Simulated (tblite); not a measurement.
**Geometry relaxation, with input and output: C5H11BO2Si (part 1 of 4)**

C5H11BO2Si, computed with GFN2-xTB geometry optimisation, gas phase (tblite 0.8.0).

It belongs to a series of runs on one base structure; here: H on Si replaced by CH2OCH3.

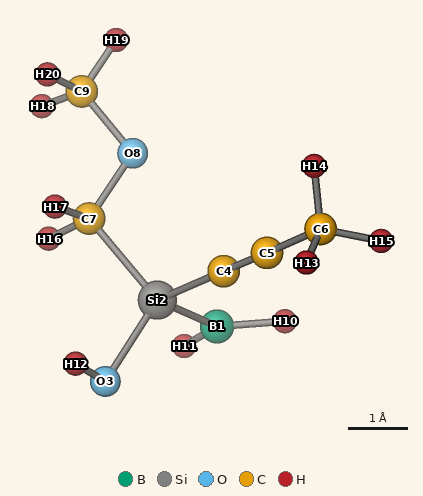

Fig. 1: The input geometry (ball-and-stick view, seen at a tilt; atoms are numbered from 1 in the order of the input).

Key numbers:

- outcome: converged
- total energy: −744.1194 eV
- hardware: 1 CPU thread, shared host
- wall time: 1.1 s
- peak memory: 0.18 GiB

Input:
```
{"job": {"kind": "relax", "xc": "GFN2-xTB", "basis": "xTB"}, "charge": 0, "multiplicity": 1}
B     -0.069500    -2.647700    -0.480900
Si     0.070700    -1.061700     0.627000
O      0.343900    -1.550300     2.267700
C      1.477400    -0.055400     0.059700
C      2.406400     0.602200    -0.302900
C      3.530400     1.413100    -0.772900
C     -1.495300    -0.059400     0.518600
O     -1.682500     0.337800    -0.812900
C     -2.867900     1.088400    -0.909700
H      0.676300    -2.817000    -1.364400
H     -0.941100    -3.429900    -0.278500
H      0.383500    -0.701800     2.774800
H      4.183200     1.663500     0.101700
H      3.160100     2.349400    -1.231200
H      4.114500     0.852000    -1.520900
H     -2.336300    -0.703100     0.888600
H     -1.380000     0.824500     1.192300
H     -3.762300     0.485400    -0.612800
H     -3.014700     1.400100    -1.961900
H     -2.801900     2.020600    -0.292800
```

The first line tells a small driver script what to run in tblite; the rest is the geometry in Å.

Launched with:
```bash
OMP_NUM_THREADS=1 python <driver script> task.json out
```

Output:
```
step      E/eV     max force
  0    -743.66816    2.588
  1    -743.87105    2.628
  2    -743.86360    4.360
  3    -743.98626    0.633
  4    -744.00390    0.383
  5    -744.03302    0.301
  6    -744.04430    0.364
  7    -744.05527    0.297
  8    -744.06150    0.158
  9    -744.06579    0.150
 10    -744.06868    0.124
 11    -744.07123    0.137
 12    -744.07313    0.092
 13    -744.07430    0.075
 14    -744.07516    0.086
 15    -744.07625    0.088
 16    -744.07793    0.122
 17    -744.08021    0.135
 18    -744.08248    0.124
 19    -744.08423    0.098
 20    -744.08563    0.087
 21    -744.08700    0.087
 22    -744.08821    0.087
 23    -744.08902    0.070
 24    -744.08957    0.052
 25    -744.09014    0.063
 26    -744.09081    0.073
 27    -744.09146    0.067
 28    -744.09196    0.051
 29    -744.09239    0.063
 30    -744.09286    0.061
 31    -744.09332    0.041
 32    -744.09367    0.036
 33    -744.09393    0.040
 34    -744.09422    0.043
 35    -744.09460    0.055
 36    -744.09506    0.059
 37    -744.09550    0.048
 38    -744.09588    0.057
 39    -744.09632    0.065
 40    -744.09691    0.082
 41    -744.09765    0.083
 42    -744.09832    0.063
 43    -744.09881    0.052
 44    -744.09920    0.052
 45    -744.09967    0.081
 46    -744.10035    0.093
 47    -744.10122    0.072
 48    -744.10211    0.056
 49    -744.10285    0.053
 50    -744.10356    0.089
 51    -744.10430    0.098
 52    -744.10503    0.073
 53    -744.10560    0.059
 54    -744.10595    0.057
 55    -744.10630    0.045
 56    -744.10665    0.040
 57    -744.10710    0.054
 58    -744.10752    0.050
 59    -744.10790    0.036
 60    -744.10824    0.042
 61    -744.10854    0.042
 62    -744.10880    0.035
 63    -744.10909    0.042
 64    -744.10944    0.053
 65    -744.10988    0.056
 66    -744.11050    0.063
 67    -744.11123    0.065
 68    -744.11187    0.063
 69    -744.11231    0.055
 70    -744.11275    0.063
 71    -744.11315    0.049
 72    -744.11359    0.042
 73    -744.11387    0.036
 74    -744.11413    0.029
 75    -744.11432    0.026
 76    -744.11447    0.025
 77    -744.11461    0.021
 78    -744.11473    0.017
 79    -744.11479    0.044
 80    -744.11489    0.021
 81    -744.11495    0.016
 82    -744.11502    0.021
 83    -744.11510    0.021
 84    -744.11518    0.016
 85    -744.11523    0.017
 86    -744.11528    0.016
 87    -744.11534    0.017
 88    -744.11543    0.021
 89    -744.11552    0.017
 90    -744.11559    0.017
 91    -744.11563    0.014
 92    -744.11567    0.016
 93    -744.11572    0.019
 94    -744.11578    0.020
 95    -744.11583    0.017
 96    -744.11586    0.014
 97    -744.11589    0.013
 98    -744.11593    0.014
 99    -744.11597    0.011
100    -744.11600    0.013
101    -744.11603    0.012
102    -744.11606    0.016
103    -744.11612    0.020
104    -744.11620    0.021
105    -744.11628    0.021
106    -744.11631    0.066
107    -744.11634    0.028
108    -744.11636    0.019
109    -744.11641    0.011
110    -744.11644    0.014
111    -744.11647    0.014
112    -744.11650    0.012
113    -744.11653    0.012
114    -744.11658    0.016
115    -744.11664    0.017
116    -744.11669    0.016
117    -744.11673    0.014
118    -744.11675    0.012
119    -744.11679    0.012
120    -744.11682    0.011
121    -744.11686    0.014
122    -744.11690    0.016
123    -744.11693    0.015
124    -744.11697    0.013
125    -744.11702    0.014
126    -744.11706    0.013
127    -744.11710    0.011
128    -744.11713    0.012
129    -744.11715    0.012
130    -744.11718    0.012
131    -744.11721    0.014
132    -744.11725    0.015
133    -744.11731    0.019
134    -744.11738    0.021
135    -744.11745    0.020
136    -744.11751    0.022
137    -744.11763    0.020
138    -744.11773    0.020
139    -744.11783    0.021
140    -744.11791    0.023
141    -744.11799    0.021
142    -744.11808    0.025
143    -744.11821    0.022
144    -744.11836    0.036
145    -744.11850    0.036
146    -744.11864    0.016
147    -744.11872    0.014
148    -744.11874    0.013
149    -744.11879    0.012
150    -744.11883    0.014
151    -744.11886    0.013
152    -744.11889    0.012
153    -744.11893    0.016
154    -744.11899    0.020
155    -744.11905    0.018
156    -744.11911    0.014
157    -744.11915    0.014
158    -744.11920    0.016
159    -744.11926    0.016
160    -744.11930    0.020
161    -744.11933    0.025
162    -744.11936    0.015
163    -744.11939    0.008
```

Trajectory as extended XYZ (Å, eV, eV/Å), 41 of the 164 frames kept, from step=0 to step=163:
```
20
Properties=species:S:1:pos:R:3:forces:R:3 step=0 energy=-743.66816
B    -0.0695   -2.6477   -0.4809   -0.4260  -0.5390   0.0400
Si    0.0707   -1.0617    0.6270    0.8320  -2.1930   1.0930
O     0.3439   -1.5503    2.2677   -0.3150   2.2200  -0.8690
C     1.4774   -0.0554    0.0597   -0.2390   0.1460   0.3340
C     2.4064    0.6022   -0.3029    1.4280   1.1050  -0.6660
C     3.5304    1.4131   -0.7729    0.0550   0.0120   0.4040
C    -1.4953   -0.0594    0.5186   -0.3380   0.2730   0.8530
O    -1.6825    0.3378   -0.8129   -0.7640   0.2990   0.1450
C    -2.8679    1.0884   -0.9097   -0.3860   0.4300  -0.4980
H     0.6763   -2.8170   -1.3644   -0.1220  -0.1180   0.0170
H    -0.9411   -3.4299   -0.2785    0.4010   0.1720  -0.2350
H     0.3835   -0.7018    2.7748    0.0660  -1.4100  -0.1500
H     4.1832    1.6635    0.1017   -0.4560  -0.1660  -0.7500
H     3.1601    2.3494   -1.2312    0.1780  -0.4660   0.2510
H     4.1145    0.8520   -1.5209   -0.2080   0.2350   0.3330
H    -2.3363   -0.7031    0.8886    0.2130   0.6830  -0.2090
H    -1.3800    0.8245    1.1923   -0.5470  -0.2160  -0.3000
H    -3.7623    0.4854   -0.6128    0.5450   0.3900   0.0110
H    -3.0147    1.4001   -1.9619    0.2200  -0.2270   0.4150
H    -2.8019    2.0206   -0.2928   -0.1390  -0.6300  -0.2170
20
Properties=species:S:1:pos:R:3:forces:R:3 step=4 energy=-744.00390
B    -0.0776   -2.6736   -0.4825    0.0240  -0.2630  -0.0090
Si    0.1038   -1.1234    0.6421    0.1500   0.0100  -0.1680
O     0.3320   -1.4948    2.2325   -0.0340   0.1340  -0.0770
C     1.4867   -0.0344    0.0699    0.1950   0.2600   0.0790
C     2.4245    0.6193   -0.3138   -0.1590  -0.0730   0.0430
C     3.5364    1.4172   -0.7694    0.0080   0.0120   0.0050
C    -1.4895   -0.0601    0.5371    0.1100  -0.0250   0.0130
O    -1.7076    0.3443   -0.8012    0.0040  -0.0520   0.0170
C    -2.8803    1.0999   -0.9194    0.0040   0.0000  -0.0200
H     0.6672   -2.8244   -1.3644   -0.0720  -0.1480  -0.1160
H    -0.9334   -3.4346   -0.2912   -0.0780  -0.2380  -0.1540
H     0.3895   -0.7297    2.7969    0.0680  -0.0470   0.3740
H     4.1738    1.6609    0.0796    0.0720   0.0440  -0.0410
H     3.1675    2.3354   -1.2225    0.0290   0.0630  -0.0140
H     4.1094    0.8611   -1.5088    0.0680   0.0030  -0.0170
H    -2.3370   -0.6736    0.8850   -0.0620   0.2200   0.0520
H    -1.4066    0.8241    1.1870   -0.1990   0.0140   0.0130
H    -3.7472    0.5023   -0.6108   -0.0990   0.0910   0.0550
H    -3.0052    1.3936   -1.9589    0.1030  -0.0450  -0.0750
H    -2.8117    2.0013   -0.2986   -0.1330   0.0380   0.0390
20
Properties=species:S:1:pos:R:3:forces:R:3 step=8 energy=-744.06150
B    -0.0740   -2.7226   -0.4822   -0.0070   0.0480  -0.0020
Si    0.1207   -1.1282    0.6234   -0.1130   0.0660   0.0710
O     0.3284   -1.4602    2.2253    0.0380  -0.1170   0.0820
C     1.4965   -0.0021    0.0978   -0.0770  -0.0430   0.0300
C     2.4309    0.6317   -0.3188    0.0600   0.0610   0.0180
C     3.5452    1.4254   -0.7739    0.0460   0.0430  -0.0310
C    -1.4827   -0.0576    0.5390   -0.0420   0.0110  -0.0380
O    -1.7120    0.3398   -0.8000   -0.0790   0.0590   0.0490
C    -2.8820    1.1005   -0.9212   -0.0550   0.0200   0.0180
H     0.6503   -2.8616   -1.3905   -0.0920  -0.1270   0.0180
H    -0.9456   -3.4850   -0.3246    0.0730  -0.0610  -0.0530
H     0.4028   -0.7530    2.8630    0.0100  -0.0430   0.0000
H     4.1882    1.6702    0.0704    0.0500   0.0400  -0.0080
H     3.1760    2.3456   -1.2249    0.0600   0.0290  -0.0330
H     4.1205    0.8646   -1.5100    0.0160   0.0390  -0.0180
H    -2.3469   -0.6358    0.8963   -0.0490  -0.1010   0.0250
H    -1.4386    0.8288    1.1881    0.1050   0.0910  -0.0050
H    -3.7635    0.5223   -0.6042    0.0200   0.0080  -0.0700
H    -2.9833    1.3824   -1.9681    0.0000  -0.0100   0.0180
H    -2.8359    2.0053   -0.2965    0.0370  -0.0130  -0.0730
20
Properties=species:S:1:pos:R:3:forces:R:3 step=12 energy=-744.07313
B    -0.0778   -2.7245   -0.4803   -0.0320   0.0150   0.0070
Si    0.1105   -1.1218    0.6324    0.0790  -0.0420  -0.0200
O     0.3332   -1.4724    2.2339   -0.0120  -0.0200  -0.0510
C     1.4961    0.0054    0.1045    0.0330   0.0220  -0.0170
C     2.4335    0.6401   -0.3121   -0.0330   0.0060   0.0340
C     3.5519    1.4327   -0.7762   -0.0260  -0.0080   0.0270
C    -1.4929   -0.0523    0.5428    0.0170  -0.0030   0.0620
O    -1.7221    0.3445   -0.7947    0.0200  -0.0560  -0.0010
C    -2.8896    1.1043   -0.9224    0.0140   0.0020  -0.0330
H     0.6322   -2.8923   -1.3938    0.0060   0.0000   0.0240
H    -0.9349   -3.5069   -0.3394    0.0120   0.0000   0.0550
H     0.4078   -0.7688    2.8767    0.0090  -0.0740  -0.0240
H     4.2004    1.6801    0.0649    0.0120   0.0190  -0.0290
H     3.1894    2.3541   -1.2319    0.0230   0.0010  -0.0010
H     4.1263    0.8723   -1.5141   -0.0140   0.0100   0.0100
H    -2.3540   -0.6402    0.9028    0.0140   0.0590   0.0240
H    -1.4286    0.8410    1.1851   -0.0160  -0.0150   0.0010
H    -3.7701    0.5260   -0.6138   -0.0560   0.0030  -0.0130
H    -2.9798    1.3794   -1.9701   -0.0270   0.0220  -0.0500
H    -2.8365    2.0102   -0.3059   -0.0240   0.0570  -0.0020
20
Properties=species:S:1:pos:R:3:forces:R:3 step=16 energy=-744.07793
B    -0.0849   -2.7247   -0.4796    0.0300  -0.0450  -0.0080
Si    0.1183   -1.1249    0.6295   -0.1000   0.0570  -0.0390
O     0.3339   -1.4879    2.2258    0.0210  -0.0710  -0.0010
C     1.4983    0.0100    0.1067   -0.0200  -0.0220   0.0200
C     2.4335    0.6507   -0.3034    0.0420   0.0370  -0.0160
C     3.5521    1.4373   -0.7737    0.0380   0.0400  -0.0240
C    -1.4907   -0.0513    0.5517   -0.0090   0.0240  -0.0800
O    -1.7272    0.3367   -0.7911   -0.0550   0.0510  -0.0020
C    -2.8919    1.1062   -0.9286   -0.0260  -0.0040   0.0140
H     0.6256   -2.9057   -1.3894    0.0190   0.0230  -0.0080
H    -0.9293   -3.5173   -0.3292   -0.0350   0.0100   0.0740
H     0.4131   -0.7953    2.8785    0.0100  -0.0370  -0.0030
H     4.2096    1.6896    0.0572    0.0100   0.0050   0.0350
H     3.1997    2.3589   -1.2352   -0.0370   0.0230   0.0010
H     4.1239    0.8765   -1.5129   -0.0210  -0.0400   0.0020
H    -2.3549   -0.6287    0.9155    0.0100  -0.0130   0.0510
H    -1.4270    0.8456    1.1862    0.0280   0.0200   0.0130
H    -3.7817    0.5334   -0.6238    0.0460   0.0490  -0.0200
H    -2.9830    1.3815   -1.9797    0.0370  -0.0340   0.0460
H    -2.8425    2.0199   -0.3159    0.0100  -0.0740  -0.0540
20
Properties=species:S:1:pos:R:3:forces:R:3 step=20 energy=-744.08563
B    -0.0922   -2.7322   -0.4768    0.0260   0.0040   0.0370
Si    0.1116   -1.1187    0.6180    0.0350   0.0000  -0.0350
O     0.3393   -1.5338    2.2034   -0.0080   0.0390  -0.0630
C     1.5049    0.0172    0.1105    0.0030   0.0270   0.0090
C     2.4360    0.6741   -0.2880   -0.0280  -0.0300  -0.0030
C     3.5582    1.4534   -0.7716   -0.0330  -0.0220   0.0160
C    -1.4935   -0.0404    0.5557   -0.0140   0.0210   0.0440
O    -1.7443    0.3309   -0.7885    0.0070   0.0080   0.0130
C    -2.8998    1.1086   -0.9399   -0.0170   0.0120  -0.0140
H     0.6214   -2.9215   -1.3829   -0.0250  -0.0080  -0.0060
H    -0.9270   -3.5293   -0.2860    0.0190   0.0290   0.0130
H     0.4249   -0.8580    2.8734    0.0120  -0.0550  -0.0010
H     4.2275    1.7080    0.0510   -0.0290  -0.0100  -0.0020
H     3.2083    2.3731   -1.2406   -0.0230  -0.0110   0.0210
H     4.1132    0.8737   -1.5098   -0.0030   0.0040   0.0120
H    -2.3504   -0.6101    0.9504   -0.0020  -0.0150  -0.0300
H    -1.4144    0.8572    1.1886    0.0280   0.0590  -0.0580
H    -3.7989    0.5538   -0.6448   -0.0350  -0.0480   0.0490
H    -2.9804    1.3776   -1.9908    0.0520  -0.0330  -0.0620
H    -2.8496    2.0270   -0.3429    0.0370   0.0270   0.0590
20
Properties=species:S:1:pos:R:3:forces:R:3 step=24 energy=-744.08957
B    -0.0898   -2.7361   -0.4700   -0.0060   0.0250  -0.0180
Si    0.1109   -1.1128    0.6053   -0.0210   0.0210   0.0200
O     0.3409   -1.5512    2.1809    0.0020  -0.0230   0.0130
C     1.5052    0.0245    0.1154   -0.0300   0.0150  -0.0020
C     2.4351    0.6818   -0.2830   -0.0010  -0.0080  -0.0080
C     3.5563    1.4581   -0.7688   -0.0030  -0.0040  -0.0020
C    -1.4951   -0.0313    0.5608    0.0250   0.0080  -0.0270
O    -1.7533    0.3300   -0.7852    0.0100  -0.0290  -0.0170
C    -2.9065    1.1111   -0.9455    0.0330  -0.0190   0.0220
H     0.6147   -2.9307   -1.3815   -0.0160  -0.0280  -0.0090
H    -0.9228   -3.5292   -0.2605    0.0220   0.0010   0.0080
H     0.4337   -0.8988    2.8716    0.0120  -0.0100   0.0030
H     4.2295    1.7144    0.0493   -0.0250  -0.0110   0.0170
H     3.2062    2.3774   -1.2385   -0.0170  -0.0120   0.0090
H     4.1069    0.8728   -1.5058    0.0070   0.0190  -0.0040
H    -2.3481   -0.6022    0.9627    0.0120   0.0400  -0.0060
H    -1.4037    0.8750    1.1793   -0.0090   0.0150  -0.0190
H    -3.8095    0.5585   -0.6469    0.0330   0.0250  -0.0060
H    -2.9689    1.3678   -2.0032   -0.0160  -0.0130   0.0480
H    -2.8472    2.0314   -0.3480   -0.0130  -0.0120  -0.0210
20
Properties=species:S:1:pos:R:3:forces:R:3 step=29 energy=-744.09239
B    -0.0910   -2.7306   -0.4709   -0.0130  -0.0170  -0.0080
Si    0.1069   -1.1059    0.6015    0.0200  -0.0360   0.0210
O     0.3425   -1.5734    2.1680   -0.0030   0.0010   0.0100
C     1.4955    0.0372    0.1180    0.0040   0.0020  -0.0010
C     2.4320    0.6834   -0.2820   -0.0080  -0.0080  -0.0110
C     3.5525    1.4601   -0.7662   -0.0050   0.0050   0.0030
C    -1.4899   -0.0197    0.5596   -0.0070   0.0030   0.0180
O    -1.7551    0.3210   -0.7888    0.0220   0.0080  -0.0130
C    -2.9023    1.1077   -0.9463   -0.0100   0.0020  -0.0320
H     0.6038   -2.9468   -1.3839    0.0090   0.0150  -0.0200
H    -0.9113   -3.5284   -0.2360   -0.0160  -0.0170   0.0090
H     0.4458   -0.9364    2.8714    0.0100  -0.0040   0.0050
H     4.2217    1.7157    0.0552   -0.0100  -0.0010   0.0070
H     3.1976    2.3780   -1.2340   -0.0020   0.0120   0.0020
H     4.1055    0.8789   -1.5043    0.0080   0.0110   0.0010
H    -2.3430   -0.5815    0.9714   -0.0140   0.0200   0.0240
H    -1.3967    0.8964    1.1628    0.0100   0.0100  -0.0070
H    -3.8088    0.5657   -0.6469   -0.0130  -0.0390   0.0310
H    -2.9660    1.3574   -2.0028   -0.0260   0.0240  -0.0520
H    -2.8448    2.0320   -0.3570    0.0430   0.0070   0.0120
```

Hardware used: one thread of Arm Neoverse V2. The machine was shared with other jobs.
